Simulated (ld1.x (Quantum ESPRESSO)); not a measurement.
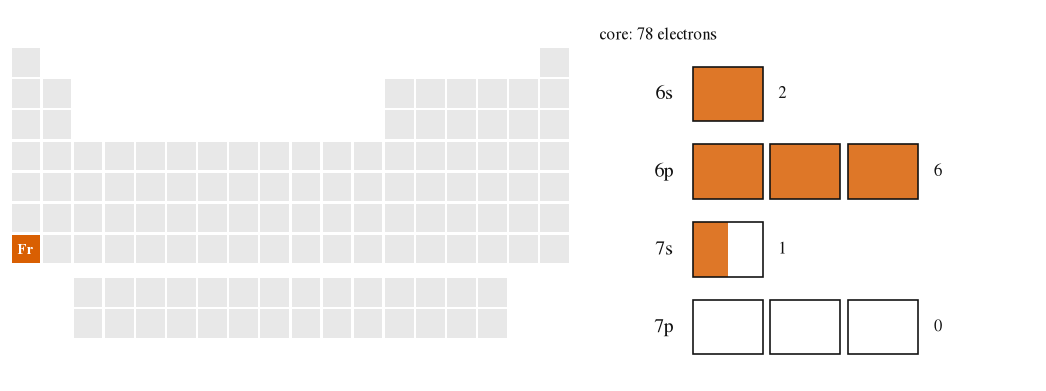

Left, the place of francium in the periodic table; right, the valence shells of the reference configuration: a box for each of the 2l + 1 orbitals, shaded by the share of the shell that is filled, with the electron count at the right.

Run report: Fr, pseudopotential generation (part 1 of 2)

System: francium (Fr, Z = 87), core [Xe] 4f14 5d10, reference valence 6s2 6p6 7s1 7p0, valence charge 9.
Method: PAW potential, PBE, fully relativistic, made with ld1.x (Quantum ESPRESSO) 7.5.

Input file:
```
 &input
   title='Fr', zed=87., rel=2, dft='PBE', iswitch=3,
   config='[Rn] 6d-2 7s1 7p0', rel_dist='average',
   nld=5, rlderiv=5.35, eminld=-4.0, emaxld=5.0, deld=0.02
 /
 &inputp
   pseudotype=3, lpaw=.true., tm=.true., lloc=-2, rcloc=4.50,
   nlcc=.true., rcore=2.90,
   which_augfun='PSQ', rmatch_augfun_nc=.true.,
   file_pseudopw='Fr.UPF', file_wfcaegen='ae.wfc', file_wfcncgen='nc.wfc', file_beta='beta', file_chi='chi', file_wfcusgen='us.wfc'
 /
6
6S  1  0   2.00   0.00  2.35  2.85  0.0
7S  2  0   1.00   0.00  2.35  2.85  0.0
6P  2  1   6.00   0.00  3.95  4.60  0.0
7P  3  1   0.00   0.00  3.95  4.60  0.0
6D  3  2  -2.00   0.40  3.55  4.95  0.0
6D  3  2  -2.00   1.45  3.55  4.95  0.0
 &test
   configts(1)='6s2 6p6 7s1 7p0'
 /
```

Input of the test run:
```
 &input
   title='Fr', zed=87., rel=2, dft='PBE', iswitch=2,
   config='[Rn] 6d-2 7s1 7p0', rel_dist='average'
 /
 &test
   file_pseudo='Fr.UPF', nconf=6,
   configts(1)='6s2 6p6 7s1 7p0',
   configts(2)='6s2 6p6 7s0 7p0',
   configts(3)='6s2 6p6 7s0.5 7p0',
   configts(4)='6s2 6p6 7s0 7p1',
   configts(5)='6s2 6p5 7s1 7p0',
   configts(6)='6s1 6p6 7s1 7p0'
 /
```

Run as:
```bash
ld1.x < Fr.in > Fr.out
```

Output:
```
     Program LD1 v.7.5
 classical turning point too close to mesh           7           0          -1
 classical turning point too close to mesh           7           1           1
 classical turning point too close to mesh           7           1          -2
     --------------------------- All-electron run ----------------------------

     Fr
     dirac relativistic calculation

     atomic number is 87.00
     dft =PBE   lsd =0 sic =0 latt =0  beta=0.20 tr2=1.0E-14
     Exchange-correlation= PBE
                           (   1   4   3   4   0   0   0)
     mesh =1287 r(mesh) = 100.39294 a.u. xmin = -7.00 dx = 0.01250
     1 Ry =  13.60569312 eV, c = 137.03599908

     n l j   nl                  e(Ry)          e(Ha)          e(eV)
     Spin orbit split results
     1 0 0.5 1S 1( 2.00)     -7438.9041     -3719.4521   -101211.4470
     2 0 0.5 2S 1( 2.00)     -1359.4179      -679.7090    -18495.8229
     2 1 0.5 2P 1( 2.00)     -1308.0922      -654.0461    -17797.5005
     2 1 1.5 2P 1( 4.00)     -1094.1935      -547.0968    -14887.2612
     3 0 0.5 3S 1( 2.00)      -335.2444      -167.6222     -4561.2322
     3 1 0.5 3P 1( 2.00)      -312.0323      -156.0161     -4245.4156
     3 1 1.5 3P 1( 4.00)      -263.4942      -131.7471     -3585.0209
     4 0 0.5 4S 1( 2.00)       -81.0860       -40.5430     -1103.2315
     4 1 0.5 4P 1( 2.00)       -70.8287       -35.4144      -963.6737
     4 1 1.5 4P 1( 4.00)       -58.5504       -29.2752      -796.6182
     3 2 1.5 3D 1( 4.00)      -226.1218      -113.0609     -3076.5438
     3 2 2.5 3D 1( 6.00)      -216.0126      -108.0063     -2939.0018
     5 0 0.5 5S 1( 2.00)       -16.2242        -8.1121      -220.7420
     5 1 0.5 5P 1( 2.00)       -12.4640        -6.2320      -169.5809
     5 1 1.5 5P 1( 4.00)        -9.8347        -4.9174      -133.8085
     4 2 1.5 4D 1( 4.00)       -42.0382       -21.0191      -571.9592
     4 2 2.5 4D 1( 6.00)       -39.7550       -19.8775      -540.8942
     6 0 0.5 6S 1( 2.00)        -2.0766        -1.0383       -28.2535
     5 2 1.5 5D 1( 4.00)        -4.4245        -2.2122       -60.1983
     5 2 2.5 5D 1( 6.00)        -4.0598        -2.0299       -55.2366
     4 3 2.5 4F 1( 6.00)       -18.1715        -9.0857      -247.2354
     4 3 3.5 4F 1( 8.00)       -17.6116        -8.8058      -239.6174
     6 1 0.5 6P 1( 2.00)        -1.1431        -0.5715       -15.5522
     6 1 1.5 6P 1( 4.00)        -0.8087        -0.4043       -11.0027
     7 0 0.5 7S 1( 1.00)        -0.1596        -0.0798        -2.1717
     7 1 0.5 7P 1( 0.00)        -0.0557        -0.0278        -0.7577
     7 1 1.5 7P 1( 0.00)        -0.0409        -0.0205        -0.5571
     Averaged results
     1 0     1S 1( 2.00)     -7438.9041     -3719.4521   -101211.4470
     2 0     2S 1( 2.00)     -1359.4179      -679.7090    -18495.8229
     2 1     2P 1( 6.00)     -1165.4931      -582.7465    -15857.3410
     3 0     3S 1( 2.00)      -335.2444      -167.6222     -4561.2322
     3 1     3P 1( 6.00)      -279.6735      -139.8368     -3805.1524
     4 0     4S 1( 2.00)       -81.0860       -40.5430     -1103.2315
     4 1     4P 1( 6.00)       -62.6431       -31.3216      -852.3034
     3 2     3D 1(10.00)      -220.0563      -110.0282     -2994.0186
     5 0     5S 1( 2.00)       -16.2242        -8.1121      -220.7420
     5 1     5P 1( 6.00)       -10.7112        -5.3556      -145.7326
     4 2     4D 1(10.00)       -40.6683       -20.3341      -553.3202
     6 0     6S 1( 2.00)        -2.0766        -1.0383       -28.2535
     5 2     5D 1(10.00)        -4.2057        -2.1028       -57.2213
     4 3     4F 1(14.00)       -17.8515        -8.9258      -242.8823
     6 1     6P 1( 6.00)        -0.9201        -0.4601       -12.5192
     7 0     7S 1( 1.00)        -0.1596        -0.0798        -2.1717
     7 1     7P 1( 0.00)        -0.0459        -0.0229        -0.6240

     final scf error:  7.6E-15 reached in  36 iterations

     Etot =  -48657.522676 Ry,  -24328.761338 Ha, -662019.321649 eV

     Ekin =   58061.686469 Ry,   29030.843234 Ha,  789969.488297 eV
     Encl = -124296.334163 Ry,  -62148.167082 Ha,-1691137.778936 eV
     Eh   =   18443.157762 Ry,    9221.578881 Ha,  250931.944728 eV
     Exc  =    -866.032743 Ry,    -433.016372 Ha,  -11782.975737 eV

     normalization and overlap integrals

     s(1S/1S) =  1.000000  <r> =   0.0148  <r2> =    0.0003  r(max) =   0.0090
     s(2S/2S) =  1.000000  <r> =   0.0614  <r2> =    0.0045  r(max) =   0.0528
     s(2P/2P) =  1.000000  <r> =   0.0501  <r2> =    0.0032  r(max) =   0.0386
     s(2P/2P) =  1.000000  <r> =   0.0597  <r2> =    0.0043  r(max) =   0.0466
     s(3S/3S) =  1.000000  <r> =   0.1598  <r2> =    0.0294  r(max) =   0.1491
     s(3P/3P) =  1.000000  <r> =   0.1506  <r2> =    0.0265  r(max) =   0.1383
     s(3P/3P) =  1.000000  <r> =   0.1679  <r2> =    0.0328  r(max) =   0.1548
     s(4S/4S) =  1.000000  <r> =   0.3499  <r2> =    0.1383  r(max) =   0.3317
     s(4P/4P) =  1.000000  <r> =   0.3495  <r2> =    0.1392  r(max) =   0.3276
     s(4P/4P) =  1.000000  <r> =   0.3849  <r2> =    0.1684  r(max) =   0.3621
     s(3D/3D) =  1.000000  <r> =   0.1453  <r2> =    0.0248  r(max) =   0.1205
     s(3D/3D) =  1.000000  <r> =   0.1505  <r2> =    0.0264  r(max) =   0.1236
     s(5S/5S) =  1.000000  <r> =   0.7505  <r2> =    0.6301  r(max) =   0.7023
     s(5P/5P) =  1.000000  <r> =   0.7893  <r2> =    0.7004  r(max) =   0.7291
     s(5P/5P) =  1.000000  <r> =   0.8720  <r2> =    0.8546  r(max) =   0.8058
     s(4D/4D) =  1.000000  <r> =   0.3850  <r2> =    0.1710  r(max) =   0.3531
     s(4D/4D) =  1.000000  <r> =   0.3960  <r2> =    0.1807  r(max) =   0.3621
     s(6S/6S) =  1.000000  <r> =   1.7665  <r2> =    3.5008  r(max) =   1.5826
     s(5D/5D) =  1.000000  <r> =   1.0167  <r2> =    1.1806  r(max) =   0.8906
     s(5D/5D) =  1.000000  <r> =   1.0496  <r2> =    1.2587  r(max) =   0.9246
     s(4F/4F) =  1.000000  <r> =   0.3945  <r2> =    0.1839  r(max) =   0.3116
     s(4F/4F) =  1.000000  <r> =   0.4002  <r2> =    0.1892  r(max) =   0.3156
     s(6P/6P) =  1.000000  <r> =   2.0557  <r2> =    4.7907  r(max) =   1.7711
     s(6P/6P) =  1.000000  <r> =   2.3531  <r2> =    6.3010  r(max) =   2.0069
     s(7S/7S) =  1.000000  <r> =   5.5192  <r2> =   34.7706  r(max) =   4.5795
     s(7P/7P) =  1.000000  <r> =   7.8245  <r2> =   70.4258  r(max) =   6.4179
     s(7P/7P) =  1.000000  <r> =   8.8390  <r2> =   89.5981  r(max) =   7.2724

     ------------------------ End of All-electron run ------------------------

     --------------------- Generating PAW atomic setup --------------------

      Generating local potential from pseudized AE potential:
      Matching radius rcloc =   4.5000
      Enforcing V''(0)=0 (lloc=-2)

      Local pseudo, rcloc= 4.523 Estimated cut-off energy=     1.67 Ry

      Computing core charge for nlcc:

       r > 2.92 : true rho core
       r < 2.92 : rho core = a sin(br)/r    a=   0.03  b=   0.99

      Integrated core pseudo-charge :   0.09

     Fully relativistic calculation: |psi|^2

     Wfc 6S LC norm =  0.99980836 SC norm =  0.00019164 missing  0.00000000
     Speed at rcutus      0.334 a.u.,  v/c =  0.002438,  (v/c)^2 = -0.00000594

     Wfc 7S LC norm =  0.99998255 SC norm =  0.00001683 missing  0.00000062
     Speed at rcutus      0.256 a.u.,  v/c =  0.001867,  (v/c)^2 =  0.00000349

     Wfc 6P LC norm =  0.99986044 SC norm =  0.00013956 missing  0.00000000
     Speed at rcutus      0.085 a.u.,  v/c =  0.000623,  (v/c)^2 = -0.00000039

     Wfc 6P LC norm =  0.99989417 SC norm =  0.00010581 missing  0.00000002
     Speed at rcutus      0.111 a.u.,  v/c =  0.000811,  (v/c)^2 = -0.00000066

     Wfc 7P LC norm =  0.99999236 SC norm =  0.00000757 missing  0.00000007
     Speed at rcutus      0.170 a.u.,  v/c =  0.001243,  (v/c)^2 =  0.00000155

     Wfc 7P LC norm =  0.99999393 SC norm =  0.00000515 missing  0.00000092
     Speed at rcutus      0.133 a.u.,  v/c =  0.000972,  (v/c)^2 =  0.00000094
      Wfc-us  6S rcutus= 2.884  Estimated cut-off energy=     6.68 Ry
      Wfc-us  7S rcutus= 2.884  Estimated cut-off energy=    13.44 Ry
      Wfc-us  6P rcutus= 4.637  Estimated cut-off energy=     4.22 Ry
      Wfc-us  6P rcutus= 4.637  Estimated cut-off energy=     4.10 Ry
      Wfc-us  7P rcutus= 4.637  Estimated cut-off energy=     7.85 Ry
      Wfc-us  7P rcutus= 4.637  Estimated cut-off energy=     7.70 Ry
      Wfc-us  6D rcutus= 4.998  Estimated cut-off energy=     7.77 Ry
      Wfc-us  6D rcutus= 4.998  Estimated cut-off energy=     7.44 Ry
      Wfc-us  6D rcutus= 4.998  Estimated cut-off energy=     5.17 Ry
      Wfc-us  6D rcutus= 4.998  Estimated cut-off energy=     5.07 Ry

     Required augmentation: PSQ   radius:    4.950000
      Problem with multipole  3  1:  7  2 l3=  3      0.0000684
      Problem with multipole  9  2:  9  2 l3=  4     -0.0000120
      Problem with multipole  9  2: 10  2 l3=  4     -0.0000124
      Problem with multipole 10  2: 10  2 l3=  4     -0.0000129

     Q pseudized with Bessel functions
     Expected ecutrho=      64.2098 due to l1=  0   l2=  2

     Estimated PAW energy = -895.784515 Ryd

     The PAW screened D coefficients
    -2.06250    -0.47226     0.00000     0.00000     0.00000     0.00000
     0.00000     0.00000     0.00000     0.00000
    -0.47226    -0.31214     0.00000     0.00000     0.00000     0.00000
     0.00000     0.00000     0.00000     0.00000
     0.00000     0.00000    -1.16499     0.00000    -0.17469     0.00000
     0.00000     0.00000     0.00000     0.00000
     0.00000     0.00000     0.00000    -0.82166     0.00000    -0.15806
     0.00000     0.00000     0.00000     0.00000
     0.00000     0.00000    -0.17469     0.00000    -0.72590     0.00000
     0.00000     0.00000     0.00000     0.00000
     0.00000     0.00000     0.00000    -0.15806     0.00000    -0.37441
     0.00000     0.00000     0.00000     0.00000
     0.00000     0.00000     0.00000     0.00000     0.00000     0.00000
    -0.16422     0.00000     0.02718     0.00000
     0.00000     0.00000     0.00000     0.00000     0.00000     0.00000
     0.00000    -0.10864     0.00000     0.02794
     0.00000     0.00000     0.00000     0.00000     0.00000     0.00000
     0.02718     0.00000     0.18186     0.00000
     0.00000     0.00000     0.00000     0.00000     0.00000     0.00000
     0.00000     0.02794     0.00000     0.17564

     The PAW descreened D coefficients (US)
    -1.84913    -0.65974     0.00000     0.00000     0.00000     0.00000
     0.00000     0.00000     0.00000     0.00000
    -0.65974    -0.42362     0.00000     0.00000     0.00000     0.00000
     0.00000     0.00000     0.00000     0.00000
     0.00000     0.00000     0.20603     0.00000    -0.26877     0.00000
     0.00000     0.00000     0.00000     0.00000
     0.00000     0.00000     0.00000     0.21244     0.00000    -0.22967
     0.00000     0.00000     0.00000     0.00000
     0.00000     0.00000    -0.26877     0.00000    -1.59001     0.00000
     0.00000     0.00000     0.00000     0.00000
     0.00000     0.00000     0.00000    -0.22967     0.00000    -0.84108
     0.00000     0.00000     0.00000     0.00000
     0.00000     0.00000     0.00000     0.00000     0.00000     0.00000
    -0.08055     0.00000     0.18927     0.00000
     0.00000     0.00000     0.00000     0.00000     0.00000     0.00000
     0.00000    -0.02895     0.00000     0.16732
     0.00000     0.00000     0.00000     0.00000     0.00000     0.00000
     0.18927     0.00000     0.41722     0.00000
     0.00000     0.00000     0.00000     0.00000     0.00000     0.00000
     0.00000     0.16732     0.00000     0.40505

     ------------------- End of pseudopotential generation -------------------

 classical turning point too close to mesh           7           0          -1
 classical turning point too close to mesh           7           1           1
 classical turning point too close to mesh           7           1          -2
     --------------------------- All-electron run ----------------------------

     Fr
     dirac relativistic calculation

     atomic number is 87.00
     dft = SLA  PW   PBX  PBC   lsd =0 sic =0 latt =0  beta=0.20 tr2=1.0E-14
     Exchange-correlation=  SLA  PW   PBX  PBC
                           (   1   4   3   4   0   0   0)
     mesh =1287 r(mesh) = 100.39294 a.u. xmin = -7.00 dx = 0.01250
     1 Ry =  13.60569312 eV, c = 137.03599908

     n l j   nl                  e(Ry)          e(Ha)          e(eV)
     Spin orbit split results
     1 0 0.5 1S 1( 2.00)     -7438.9041     -3719.4521   -101211.4470
     2 0 0.5 2S 1( 2.00)     -1359.4179      -679.7090    -18495.8229
     2 1 0.5 2P 1( 2.00)     -1308.0922      -654.0461    -17797.5005
     2 1 1.5 2P 1( 4.00)     -1094.1935      -547.0968    -14887.2612
     3 0 0.5 3S 1( 2.00)      -335.2444      -167.6222     -4561.2322
     3 1 0.5 3P 1( 2.00)      -312.0323      -156.0161     -4245.4156
     3 1 1.5 3P 1( 4.00)      -263.4942      -131.7471     -3585.0209
     4 0 0.5 4S 1( 2.00)       -81.0860       -40.5430     -1103.2315
     4 1 0.5 4P 1( 2.00)       -70.8287       -35.4144      -963.6737
     4 1 1.5 4P 1( 4.00)       -58.5504       -29.2752      -796.6182
     3 2 1.5 3D 1( 4.00)      -226.1218      -113.0609     -3076.5438
     3 2 2.5 3D 1( 6.00)      -216.0126      -108.0063     -2939.0018
     5 0 0.5 5S 1( 2.00)       -16.2242        -8.1121      -220.7420
     5 1 0.5 5P 1( 2.00)       -12.4640        -6.2320      -169.5809
     5 1 1.5 5P 1( 4.00)        -9.8347        -4.9174      -133.8085
     4 2 1.5 4D 1( 4.00)       -42.0382       -21.0191      -571.9592
     4 2 2.5 4D 1( 6.00)       -39.7550       -19.8775      -540.8942
     6 0 0.5 6S 1( 2.00)        -2.0766        -1.0383       -28.2535
     5 2 1.5 5D 1( 4.00)        -4.4245        -2.2122       -60.1983
     5 2 2.5 5D 1( 6.00)        -4.0598        -2.0299       -55.2366
     4 3 2.5 4F 1( 6.00)       -18.1715        -9.0857      -247.2354
     4 3 3.5 4F 1( 8.00)       -17.6116        -8.8058      -239.6174
     6 1 0.5 6P 1( 2.00)        -1.1431        -0.5715       -15.5522
     6 1 1.5 6P 1( 4.00)        -0.8087        -0.4043       -11.0027
     7 0 0.5 7S 1( 1.00)        -0.1596        -0.0798        -2.1717
     7 1 0.5 7P 1( 0.00)        -0.0557        -0.0278        -0.7577
     7 1 1.5 7P 1( 0.00)        -0.0409        -0.0205        -0.5571
     Averaged results
     1 0     1S 1( 2.00)     -7438.9041     -3719.4521   -101211.4470
     2 0     2S 1( 2.00)     -1359.4179      -679.7090    -18495.8229
     2 1     2P 1( 6.00)     -1165.4931      -582.7465    -15857.3410
     3 0     3S 1( 2.00)      -335.2444      -167.6222     -4561.2322
     3 1     3P 1( 6.00)      -279.6735      -139.8368     -3805.1524
     4 0     4S 1( 2.00)       -81.0860       -40.5430     -1103.2315
     4 1     4P 1( 6.00)       -62.6431       -31.3216      -852.3034
     3 2     3D 1(10.00)      -220.0563      -110.0282     -2994.0186
     5 0     5S 1( 2.00)       -16.2242        -8.1121      -220.7420
     5 1     5P 1( 6.00)       -10.7112        -5.3556      -145.7326
     4 2     4D 1(10.00)       -40.6683       -20.3341      -553.3202
     6 0     6S 1( 2.00)        -2.0766        -1.0383       -28.2535
     5 2     5D 1(10.00)        -4.2057        -2.1028       -57.2213
     4 3     4F 1(14.00)       -17.8515        -8.9258      -242.8823
     6 1     6P 1( 6.00)        -0.9201        -0.4601       -12.5192
     7 0     7S 1( 1.00)        -0.1596        -0.0798        -2.1717
     7 1     7P 1( 0.00)        -0.0459        -0.0229        -0.6240

     final scf error:  7.6E-15 reached in  36 iterations

     Etot =  -48657.522676 Ry,  -24328.761338 Ha, -662019.321649 eV

     Ekin =   58061.686469 Ry,   29030.843234 Ha,  789969.488297 eV
     Encl = -124296.334163 Ry,  -62148.167082 Ha,-1691137.778936 eV
     Eh   =   18443.157762 Ry,    9221.578881 Ha,  250931.944728 eV
     Exc  =    -866.032743 Ry,    -433.016372 Ha,  -11782.975737 eV

     normalization and overlap integrals

     s(1S/1S) =  1.000000  <r> =   0.0148  <r2> =    0.0003  r(max) =   0.0090
     s(2S/2S) =  1.000000  <r> =   0.0614  <r2> =    0.0045  r(max) =   0.0528
     s(2P/2P) =  1.000000  <r> =   0.0501  <r2> =    0.0032  r(max) =   0.0386
     s(2P/2P) =  1.000000  <r> =   0.0597  <r2> =    0.0043  r(max) =   0.0466
     s(3S/3S) =  1.000000  <r> =   0.1598  <r2> =    0.0294  r(max) =   0.1491
     s(3P/3P) =  1.000000  <r> =   0.1506  <r2> =    0.0265  r(max) =   0.1383
     s(3P/3P) =  1.000000  <r> =   0.1679  <r2> =    0.0328  r(max) =   0.1548
     s(4S/4S) =  1.000000  <r> =   0.3499  <r2> =    0.1383  r(max) =   0.3317
     s(4P/4P) =  1.000000  <r> =   0.3495  <r2> =    0.1392  r(max) =   0.3276
     s(4P/4P) =  1.000000  <r> =   0.3849  <r2> =    0.1684  r(max) =   0.3621
     s(3D/3D) =  1.000000  <r> =   0.1453  <r2> =    0.0248  r(max) =   0.1205
     s(3D/3D) =  1.000000  <r> =   0.1505  <r2> =    0.0264  r(max) =   0.1236
     s(5S/5S) =  1.000000  <r> =   0.7505  <r2> =    0.6301  r(max) =   0.7023
     s(5P/5P) =  1.000000  <r> =   0.7893  <r2> =    0.7004  r(max) =   0.7291
     s(5P/5P) =  1.000000  <r> =   0.8720  <r2> =    0.8546  r(max) =   0.8058
     s(4D/4D) =  1.000000  <r> =   0.3850  <r2> =    0.1710  r(max) =   0.3531
     s(4D/4D) =  1.000000  <r> =   0.3960  <r2> =    0.1807  r(max) =   0.3621
     s(6S/6S) =  1.000000  <r> =   1.7665  <r2> =    3.5008  r(max) =   1.5826
     s(5D/5D) =  1.000000  <r> =   1.0167  <r2> =    1.1806  r(max) =   0.8906
     s(5D/5D) =  1.000000  <r> =   1.0496  <r2> =    1.2587  r(max) =   0.9246
     s(4F/4F) =  1.000000  <r> =   0.3945  <r2> =    0.1839  r(max) =   0.3116
     s(4F/4F) =  1.000000  <r> =   0.4002  <r2> =    0.1892  r(max) =   0.3156
     s(6P/6P) =  1.000000  <r> =   2.0557  <r2> =    4.7907  r(max) =   1.7711
     s(6P/6P) =  1.000000  <r> =   2.3531  <r2> =    6.3010  r(max) =   2.0069
     s(7S/7S) =  1.000000  <r> =   5.5192  <r2> =   34.7706  r(max) =   4.5795
     s(7P/7P) =  1.000000  <r> =   7.8245  <r2> =   70.4258  r(max) =   6.4179
     s(7P/7P) =  1.000000  <r> =   8.8390  <r2> =   89.5981  r(max) =   7.2724

     ------------------------ End of All-electron run ------------------------

     Computing logarithmic derivative in   5.35409
     Computing logarithmic derivative in   5.35409
     Computing the partial wave expansion
     R is outside the sphere for l=    0 j= 0.50
     R is outside the sphere for l=    0 j= 0.50
     R is outside the sphere for l=    1 j= 0.50
     R is outside the sphere for l=    1 j= 0.50
     R is outside the sphere for l=    1 j= 1.50
     R is outside the sphere for l=    1 j= 1.50
     R is outside the sphere for l=    2 j= 1.50
     R is outside the sphere for l=    2 j= 1.50
     R is outside the sphere for l=    2 j= 2.50
     R is outside the sphere for l=    2 j= 2.50

     ---------------------- Testing the pseudopotential ----------------------

     Fr
     dirac relativistic calculation

     atomic number is 87.00   valence charge is  9.00
     dft = SLA  PW   PBX  PBC   lsd =0 sic =0 latt =0  beta=0.20 tr2=1.0E-14
     mesh =1287 r(mesh) = 100.39294 xmin = -7.00 dx = 0.01250

     n l  j  nl             e AE (Ry)       e PS (Ry)    De AE-PS (Ry)
     1 0 0.5 6S   1( 2.00)       -2.07659       -2.07659       -0.00000
     2 1 0.5 6P   1( 2.00)       -1.14307       -1.14307       -0.00000
     2 1 1.5 6P   1( 4.00)       -0.80869       -0.80869       -0.00000
     2 0 0.5 7S   1( 1.00)       -0.15962       -0.15962        0.00000
     3 1 0.5 7P   1( 0.00)       -0.05569       -0.05569       -0.00000
     3 1 1.5 7P   1( 0.00)       -0.04095       -0.04095       -0.00000

     eps = 1.1E-17  iter =  3

     Etot =  -48657.522676 Ry,  -24328.761338 Ha, -662019.321649 eV
     Etotps =  -895.784515 Ry,    -447.892258 Ha,  -12187.769219 eV

     Ekin =      90.875959 Ry,      45.437979 Ha,    1236.430408 eV
     Encl =    -151.191268 Ry,     -75.595634 Ha,   -2057.061994 eV
     Ehrt =      30.563537 Ry,      15.281769 Ha,     415.838109 eV
     Ecxc =    -866.032743 Ry,    -433.016372 Ha,  -11782.975742 eV
     (Ecc =      -0.018494 Ry,      -0.009247 Ha,      -0.251623 eV)

     ---------------------- End of pseudopotential test ----------------------
```

(Continued in part 2.) Outcome of the run: generated.

The calculation behind this took 2.9 s of wall time on one thread (processor not recorded).
